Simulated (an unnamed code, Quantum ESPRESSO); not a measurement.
# Conductance against width: vacuum gaps between two Pt(100) faces, part 2 of 5

How fast does transmission decay with width? The series: vacuum gaps between two Pt(100) faces.

Quantum ESPRESSO 7.5; plane-wave DFT, LDA, GBRV ultrasoft pseudopotentials; cross-check by the unnamed code with PAW datasets.

So far. Step 2 (Self-consistent run, 3.5 Å): The run needed 14 iterations to bring the estimated error under 1e-07 Ry; the largest force on any atom, held or free, is 0.53 eV/Å.

## 3. Transmission with pwcond.x, 3.5 Å

Level of this step: transmission by pwcond, lead and junction from one cell; plane-wave DFT, LDA, GBRV ultrasoft pseudopotentials (Quantum ESPRESSO).

prefixt takes both regions from one run: the lead from 0 to bdl, the scattering region from bdl to bds (units of alat). ikind = 1 puts the same lead on both sides. The program's T_tot counts both spins in a run without spin; the tables below give T per spin.

Input file j0.cond.in:

```
&inputcond
  outdir = './out'
  prefixt = 'j0.scf'
  tran_file = 'j0.cond.dat'
  bdl = 2.8284271247
  bds = 11.8533894932
  ikind = 1
  ewind = 4.0
  epsproj = 1e-05
  nz1 = 7
  energy0 = 0.4
  denergy = -0.4
/
15
  0.00000000 0.00000000 0.01562500
  0.00000000 0.12500000 0.06250000
  0.00000000 0.25000000 0.06250000
  0.00000000 0.37500000 0.06250000
  0.00000000 0.50000000 0.03125000
  0.12500000 0.12500000 0.06250000
  0.12500000 0.25000000 0.12500000
  0.12500000 0.37500000 0.12500000
  0.12500000 0.50000000 0.06250000
  0.25000000 0.25000000 0.06250000
  0.25000000 0.37500000 0.12500000
  0.25000000 0.50000000 0.06250000
  0.37500000 0.37500000 0.06250000
  0.37500000 0.50000000 0.06250000
  0.50000000 0.50000000 0.01562500
3
```

Launch:

```bash
$ OMP_NUM_THREADS=1 mpirun -n 4 pwcond.x -in j0.cond.in > j0.cond.out
```

The program printed:

```text
[banner, memory and clock lines left out]
Program PWCOND v.7.5 starts

          URL

     ./out/j0.scf.save/

     IMPORTANT: XC functional enforced from input :
     Exchange-correlation= PZ
                           (   1   1   0   0   0   0   0)
     Any further DFT definition will be discarded
     Please, verify this is what you really want

     negative rho (up, down):  2.822E+00 0.000E+00
     Reading collected, re-writing distributed wavefunctions

===== INPUT FILE containing all the regions =====

     GEOMETRY:

     lattice parameter (alat)  =       5.3049  a.u.
     the volume                =    1769.5616 (a.u.)^3
     the cross section         =      28.1416 (a.u.)^2
     l of the unit cell        =      11.8534 (alat)
     number of atoms/cell      =           16
     number of atomic types    =            1

     crystal axes: (cart. coord. in units of alat)
               a(1) = (  1.0000  0.0000  0.0000 )
               a(2) = (  0.0000  1.0000  0.0000 )
               a(3) = (  0.0000  0.0000 11.8534 )

   Cartesian axes

     site n.     atom                  positions (alat units)
          1        Pt     tau(  1)=(  0.0000  0.0000 11.8534  )
          2        Pt     tau(  2)=(  0.5000  0.5000  0.7071  )
          3        Pt     tau(  3)=(  0.0000  0.0000  1.4142  )
          4        Pt     tau(  4)=(  0.5000  0.5000  2.1213  )
          5        Pt     tau(  5)=(  0.0000  0.0000  2.8284  )
          6        Pt     tau(  6)=(  0.5000  0.5000  3.5355  )
          7        Pt     tau(  7)=(  0.0000  0.0000  4.2426  )
          8        Pt     tau(  8)=(  0.5000  0.5000  4.9497  )
          9        Pt     tau(  9)=(  0.0000  0.0000  6.1965  )
         10        Pt     tau( 10)=(  0.5000  0.5000  6.9036  )
         11        Pt     tau( 11)=(  0.0000  0.0000  7.6107  )
         12        Pt     tau( 12)=(  0.5000  0.5000  8.3179  )
         13        Pt     tau( 13)=(  0.0000  0.0000  9.0250  )
         14        Pt     tau( 14)=(  0.5000  0.5000  9.7321  )
         15        Pt     tau( 15)=(  0.0000  0.0000 10.4392  )
         16        Pt     tau( 16)=(  0.5000  0.5000 11.1463  )

     nr1s                      =           24
     nr2s                      =           24
     nr3s                      =          256
     nr1sx                     =           24
     nr2sx                     =           24
     nr3sx                     =          256
     nr1                       =           24
     nr2                       =           24
     nr3                       =          288
     nr1x                      =           24
     nr2x                      =           24
     nr3x                      =          288

 _______________________________
  Radii of nonlocal spheres:

     type       ibeta     ang. mom.          radius (alat units)
       Pt         1         0                    0.4683
       Pt         2         0                    0.4683
       Pt         3         1                    0.4683
       Pt         4         1                    0.4683
       Pt         5         2                    0.4683
       Pt         6         2                    0.4683
----- General information -----

--- T calc. with identical leads (ikind=1) ---

     nrx                       =           24
     nry                       =           24
     nz1                       =            7

     energy0               =         4.0E-01
     denergy               =        -4.0E-01
     nenergy               =          3
     ecut2d                =         4.0E+01
     ewind                 =         4.0E+00
     epsproj               =         1.0E-05

     number of k_|| points=   15
                       cryst. coord.
        k(    1) = (   0.0000000   0.0000000), wk =   0.0156250
        k(    2) = (   0.0000000   0.1250000), wk =   0.0625000
        k(    3) = (   0.0000000   0.2500000), wk =   0.0625000
        k(    4) = (   0.0000000   0.3750000), wk =   0.0625000
        k(    5) = (   0.0000000   0.5000000), wk =   0.0312500
        k(    6) = (   0.1250000   0.1250000), wk =   0.0625000
        k(    7) = (   0.1250000   0.2500000), wk =   0.1250000
        k(    8) = (   0.1250000   0.3750000), wk =   0.1250000
        k(    9) = (   0.1250000   0.5000000), wk =   0.0625000
        k(   10) = (   0.2500000   0.2500000), wk =   0.0625000
        k(   11) = (   0.2500000   0.3750000), wk =   0.1250000
        k(   12) = (   0.2500000   0.5000000), wk =   0.0625000
        k(   13) = (   0.3750000   0.3750000), wk =   0.0625000
        k(   14) = (   0.3750000   0.5000000), wk =   0.0625000
        k(   15) = (   0.5000000   0.5000000), wk =   0.0156250
----- Information about left/right lead -----

     nocros                   =           18
     noins                    =           54
     norb                     =           90
     norbf                    =          234
     nrz                      =           61

      iorb      type   ibeta   ang. mom.   m       position (alat)
        1        1       1        0        1   taunew(   1)=(  0.0000  0.0000  0.0000)
        2        1       2        0        1   taunew(   2)=(  0.0000  0.0000  0.0000)
        3        1       3        1        1   taunew(   3)=(  0.0000  0.0000  0.0000)
        4        1       3        1        2   taunew(   4)=(  0.0000  0.0000  0.0000)
        5        1       3        1        3   taunew(   5)=(  0.0000  0.0000  0.0000)
        6        1       4        1        1   taunew(   6)=(  0.0000  0.0000  0.0000)
        7        1       4        1        2   taunew(   7)=(  0.0000  0.0000  0.0000)
        8        1       4        1        3   taunew(   8)=(  0.0000  0.0000  0.0000)
        9        1       5        2        1   taunew(   9)=(  0.0000  0.0000  0.0000)
       10        1       5        2        2   taunew(  10)=(  0.0000  0.0000  0.0000)
       11        1       5        2        3   taunew(  11)=(  0.0000  0.0000  0.0000)
       12        1       5        2        4   taunew(  12)=(  0.0000  0.0000  0.0000)
       13        1       5        2        5   taunew(  13)=(  0.0000  0.0000  0.0000)
       14        1       6        2        1   taunew(  14)=(  0.0000  0.0000  0.0000)
       15        1       6        2        2   taunew(  15)=(  0.0000  0.0000  0.0000)
       16        1       6        2        3   taunew(  16)=(  0.0000  0.0000  0.0000)
       17        1       6        2        4   taunew(  17)=(  0.0000  0.0000  0.0000)
       18        1       6        2        5   taunew(  18)=(  0.0000  0.0000  0.0000)
       19        1       1        0        1   taunew(  19)=(  0.5000  0.5000  0.7071)
[...]
-0.3106360   0.0000006   0.4000000
 Left moving states:
   k1(2pi/a)   k2(2pi/a)   E-Ef (eV)
   0.1228914  -0.0000010   0.4000000
   0.1228914  -0.0000010   0.4000000
   0.3106360   0.0000006   0.4000000

 to transmit
 Band j to band i transmissions and reflections:
    j         i     |T_ij|^2    |R_ij|^2

    1 -->     1     0.02423     0.00000
    1 -->     2     0.00000     0.97577
    1 -->     3     0.00000     0.00000
   Total T_j, R_j =    0.02423  0.97577

    2 -->     1     0.00000     0.97577
    2 -->     2     0.02423     0.00000
    2 -->     3     0.00000     0.00000
   Total T_j, R_j =    0.02423  0.97577

    3 -->     1     0.00000     0.00000
    3 -->     2     0.00000     0.00000
    3 -->     3     0.97726     0.02274
   Total T_j, R_j =    0.97726  0.02274

E-Ef(ev), T(x2 spins) =    0.4000000   2.0514461
---  E-Ef =    0.0000000  k =    0.0000000   0.0000000
---  ie =          2  ik =          1
 Nchannels of the left tip =            4
 Right moving states:
   k1(2pi/a)   k2(2pi/a)   E-Ef (eV)
  -0.1929577  -0.0000015   0.0000000
  -0.3431834  -0.0000010   0.0000000
  -0.3431834  -0.0000010   0.0000000
  -0.3657238   0.0000005   0.0000000
 Left moving states:
   k1(2pi/a)   k2(2pi/a)   E-Ef (eV)
   0.1929577  -0.0000015   0.0000000
   0.3431834  -0.0000010   0.0000000
   0.3431834  -0.0000010   0.0000000
   0.3657238   0.0000005   0.0000000

 to transmit
 Band j to band i transmissions and reflections:
    j         i     |T_ij|^2    |R_ij|^2

    1 -->     1     0.00016     0.99984
    1 -->     2     0.00000     0.00000
    1 -->     3     0.00000     0.00000
    1 -->     4     0.00000     0.00000
   Total T_j, R_j =    0.00016  0.99984

    2 -->     1     0.00000     0.00000
    2 -->     2     0.03938     0.00001
    2 -->     3     0.00000     0.96061
    2 -->     4     0.00000     0.00000
   Total T_j, R_j =    0.03938  0.96062

    3 -->     1     0.00000     0.00000
    3 -->     2     0.00000     0.96061
    3 -->     3     0.03938     0.00001
    3 -->     4     0.00000     0.00000
   Total T_j, R_j =    0.03938  0.96062

    4 -->     1     0.00000     0.00000
    4 -->     2     0.00000     0.00000
    4 -->     3     0.00000     0.00000
    4 -->     4     0.93951     0.06049
   Total T_j, R_j =    0.93951  0.06049

E-Ef(ev), T(x2 spins) =    0.0000000   2.0368806
---  E-Ef =   -0.4000000  k =    0.0000000   0.0000000
---  ie =          3  ik =          1
 Nchannels of the left tip =            4
 Right moving states:
   k1(2pi/a)   k2(2pi/a)   E-Ef (eV)
   0.3198825  -0.0000015  -0.4000000
  -0.4204103   0.0000004  -0.4000000
  -0.4879786  -0.0000009  -0.4000000
  -0.4879786  -0.0000009  -0.4000000
 Left moving states:
   k1(2pi/a)   k2(2pi/a)   E-Ef (eV)
  -0.3198825  -0.0000015  -0.4000000
   0.4204103   0.0000004  -0.4000000
   0.4879786  -0.0000009  -0.4000000
   0.4879786  -0.0000009  -0.4000000

 to transmit
 Band j to band i transmissions and reflections:
    j         i     |T_ij|^2    |R_ij|^2

    1 -->     1     0.00009     0.99991
    1 -->     2     0.00000     0.00000
    1 -->     3     0.00000     0.00000
    1 -->     4     0.00000     0.00000
   Total T_j, R_j =    0.00009  0.99991

    2 -->     1     0.00000     0.00000
    2 -->     2     0.90699     0.09301
    2 -->     3     0.00000     0.00000
    2 -->     4     0.00000     0.00000
   Total T_j, R_j =    0.90699  0.09301

    3 -->     1     0.00000     0.00000
    3 -->     2     0.00000     0.00000
    3 -->     3     0.01660     0.00000
    3 -->     4     0.00000     0.98339
   Total T_j, R_j =    0.01660  0.98340

    4 -->     1     0.00000     0.00000
    4 -->     2     0.00000     0.00000
    4 -->     3     0.00000     0.98339
    4 -->     4     0.01660     0.00000
   Total T_j, R_j =    0.01660  0.98340

E-Ef(ev), T(x2 spins) =   -0.4000000   1.8805666
 ngper, shell number =           91          45
 ngper, n2d =           91          69
[... further energies and points left out ...]
---  E-Ef =    0.4000000  k =    0.5000000   0.5000000
---  ie =          1  ik =         15
 Nchannels of the left tip =            2
 Right moving states:
   k1(2pi/a)   k2(2pi/a)   E-Ef (eV)
  -0.0462464  -0.0000011   0.4000000
  -0.0462464  -0.0000011   0.4000000
 Left moving states:
   k1(2pi/a)   k2(2pi/a)   E-Ef (eV)
   0.0462464  -0.0000011   0.4000000
   0.0462464  -0.0000011   0.4000000

 to transmit
 Band j to band i transmissions and reflections:
    j         i     |T_ij|^2    |R_ij|^2

    1 -->     1     0.02312     0.35919
    1 -->     2     0.00000     0.61769
   Total T_j, R_j =    0.02312  0.97688

    2 -->     1     0.00000     0.61769
    2 -->     2     0.02312     0.35919
   Total T_j, R_j =    0.02312  0.97688

E-Ef(ev), T(x2 spins) =    0.4000000   0.0924847
---  E-Ef =    0.0000000  k =    0.5000000   0.5000000
---  ie =          2  ik =         15
 Nchannels of the left tip =            4
 Right moving states:
   k1(2pi/a)   k2(2pi/a)   E-Ef (eV)
  -0.0959433  -0.0000048   0.0000000
  -0.0984417  -0.0000007   0.0000000
  -0.1414646  -0.0000011   0.0000000
  -0.1414646  -0.0000011   0.0000000
 Left moving states:
   k1(2pi/a)   k2(2pi/a)   E-Ef (eV)
   0.0959433  -0.0000048   0.0000000
   0.0984417  -0.0000007   0.0000000
   0.1414646  -0.0000011   0.0000000
   0.1414646  -0.0000011   0.0000000

 to transmit
 Band j to band i transmissions and reflections:
    j         i     |T_ij|^2    |R_ij|^2

    1 -->     1     0.03861     0.96139
    1 -->     2     0.00000     0.00000
    1 -->     3     0.00000     0.00000
    1 -->     4     0.00000     0.00000
   Total T_j, R_j =    0.03861  0.96139

    2 -->     1     0.00000     0.00000
    2 -->     2     0.03698     0.96302
    2 -->     3     0.00000     0.00000
    2 -->     4     0.00000     0.00000
   Total T_j, R_j =    0.03698  0.96302

    3 -->     1     0.00000     0.00000
    3 -->     2     0.00000     0.00000
    3 -->     3     0.06619     0.56406
    3 -->     4     0.00000     0.36975
   Total T_j, R_j =    0.06619  0.93381

    4 -->     1     0.00000     0.00000
    4 -->     2     0.00000     0.00000
    4 -->     3     0.00000     0.36975
    4 -->     4     0.06619     0.56406
   Total T_j, R_j =    0.06619  0.93381

E-Ef(ev), T(x2 spins) =    0.0000000   0.4159534
---  E-Ef =   -0.4000000  k =    0.5000000   0.5000000
---  ie =          3  ik =         15
 Nchannels of the left tip =            4
 Right moving states:
   k1(2pi/a)   k2(2pi/a)   E-Ef (eV)
  -0.2153250  -0.0000011  -0.4000000
  -0.2153250  -0.0000011  -0.4000000
  -0.3562211  -0.0000043  -0.4000000
  -0.3569375  -0.0000006  -0.4000000
 Left moving states:
   k1(2pi/a)   k2(2pi/a)   E-Ef (eV)
   0.2153250  -0.0000011  -0.4000000
   0.2153250  -0.0000011  -0.4000000
   0.3562211  -0.0000043  -0.4000000
   0.3569375  -0.0000006  -0.4000000

 to transmit
 Band j to band i transmissions and reflections:
    j         i     |T_ij|^2    |R_ij|^2

    1 -->     1     0.06858     0.00304
    1 -->     2     0.00000     0.92838
    1 -->     3     0.00000     0.00000
    1 -->     4     0.00000     0.00000
   Total T_j, R_j =    0.06858  0.93142

    2 -->     1     0.00000     0.92838
    2 -->     2     0.06858     0.00304
    2 -->     3     0.00000     0.00000
    2 -->     4     0.00000     0.00000
   Total T_j, R_j =    0.06858  0.93142

    3 -->     1     0.00000     0.00000
    3 -->     2     0.00000     0.00000
    3 -->     3     0.11022     0.88978
    3 -->     4     0.00000     0.00000
   Total T_j, R_j =    0.11022  0.88978

    4 -->     1     0.00000     0.00000
    4 -->     2     0.00000     0.00000
    4 -->     3     0.00000     0.00000
    4 -->     4     0.10972     0.89028
   Total T_j, R_j =    0.10972  0.89028

E-Ef(ev), T(x2 spins) =   -0.4000000   0.7142046
   T_tot     0.40000      0.89211E+00
   T_tot     0.00000      0.10336E+01
   T_tot    -0.40000      0.14876E+01

Note: The following floating-point exceptions are signalling: IEEE_UNDERFLOW_FLAG
Note: The following floating-point exceptions are signalling: IEEE_UNDERFLOW_FLAG
Note: The following floating-point exceptions are signalling: IEEE_UNDERFLOW_FLAG
Note: The following floating-point exceptions are signalling: IEEE_UNDERFLOW_FLAG
```

Numbers from this step:

* lead channels at the Fermi level, one spin: 2.375
* transmission at the Fermi level, one spin: 0.5168
* conductance: 0.5168 G₀

Per spin; mean over the k mesh across the current. Table of open channels, zone mean by energy, zero at the Fermi level:

```tsv
energy (eV)	open channels, zone mean
-0.400	2.75
0.000	2.38
0.400	1.08
```

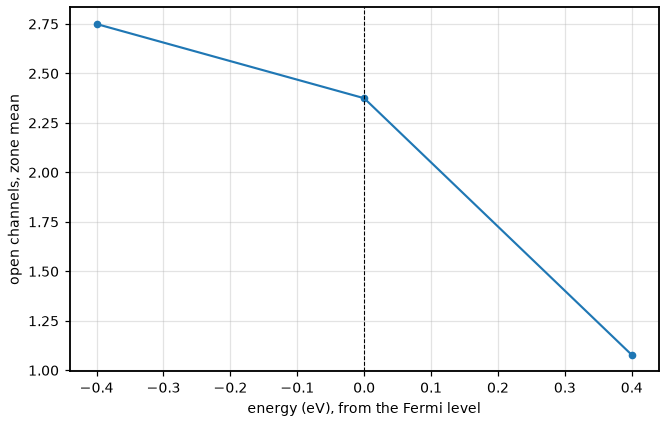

Open channels, zone mean against energy.

Per spin; mean over the k mesh across the current. The transmission, zone mean by energy, zero at the Fermi level:

```tsv
energy (eV)	transmission, zone mean
-0.400	0.744
0.000	0.517
0.400	0.446
```

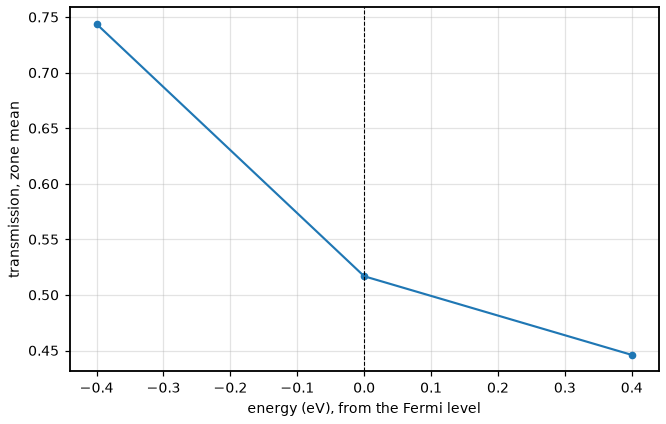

Transmission, zone mean, plotted against energy.

At 0.000 eV; k in fractions of b1, b2. Transmission by k point:

```tsv
k1	k2	weight	t	channels
0	0	0.01562	1.018	4
0	0.125	0.0625	1.066	2
0	0.25	0.0625	0.8741	3
0	0.375	0.0625	0.7718	4
0	0.5	0.03125	0.02387	2
0.125	0.125	0.0625	1.018	2
0.125	0.25	0.125	0.927	2
0.125	0.375	0.125	0.2644	2
0.125	0.5	0.0625	0.1046	4
0.25	0.25	0.0625	0.7285	2
0.25	0.375	0.125	0.3277	2
0.25	0.5	0.0625	0.1696	4
0.375	0.375	0.0625	0.1797	2
0.375	0.5	0.0625	0	0
0.5	0.5	0.01562	0.208	4
```

The run is unpolarised; a magnetic state was not tried, may lie lower and would change T.

(Part 2 of 5 ends here.)

[Logs are printed without paths, hosts, clocks, repeated set-up lines and the standing remarks that a program may print on its own settings, such as how far it seeks lower states.]

[Hosts, paths, dates, database ids (printed as entryN), source tags and the programs' standing remarks are cut or masked in the printed files.]

[Maps of the electrostatic potential energy from the unnamed code leave out the sawtooth potential of an applied field or a dipole correction, so their vacuum need not be flat; planar profiles and work functions include it.]
